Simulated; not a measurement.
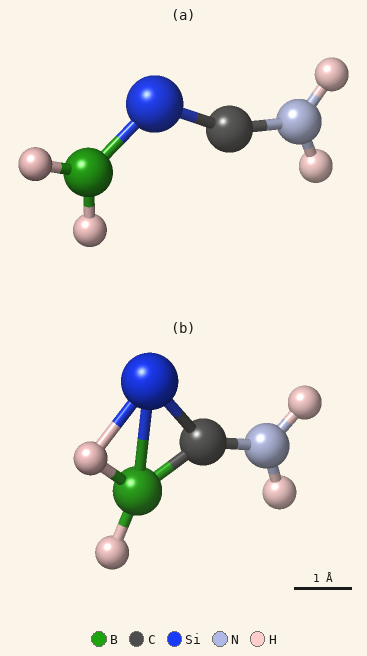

The structure of CH$_{4}$BNSi before (top) and after (bottom) a relaxation, at one scale.

Style: ball-and-stick. Shown at a tilt.



All numbers below come from RKS PBE-D4/def2-SVP. Set-up: force threshold 0.03 eV/Å; at most 250 steps.

Question: Describe what moved and what it gained.

Answer: The largest move after the best rigid fit is that of an H atom, 2.11 Å. By element the largest moves are H 2.11 Å, B 1.06 Å, Si 0.74 Å, N 0.65 Å, C 0.55 Å. Among the contacts that change: B–C 2.865 → 1.479 Å, H–Si 2.492 → 1.719 Å, B–Si 1.695 → 2.124 Å, B–H 1.150 → 1.294 Å. New bonds form, among them: B–C (2.86 → 1.48 Å). Bond angles that change, for instance: B–Si–C 112.9° → 43.2°, Si–B–H 121.1° → 54.0°, Si–B–H 125.7° → 161.7°. Over 33 geometry steps the energy falls by 83.2 kcal/mol. The largest force component goes from 5.9 to 0.016 eV/Å.

Run time: the run behind this (8 atoms in its input) took 34 s of wall time on 2 threads of Intel Xeon 6975P-C. Launch command: `dft run in.yaml --threads 2 --pin off --events-out ev --progress --plain --max-ram 4352MiB`. The host was shared, and the program was a development build.
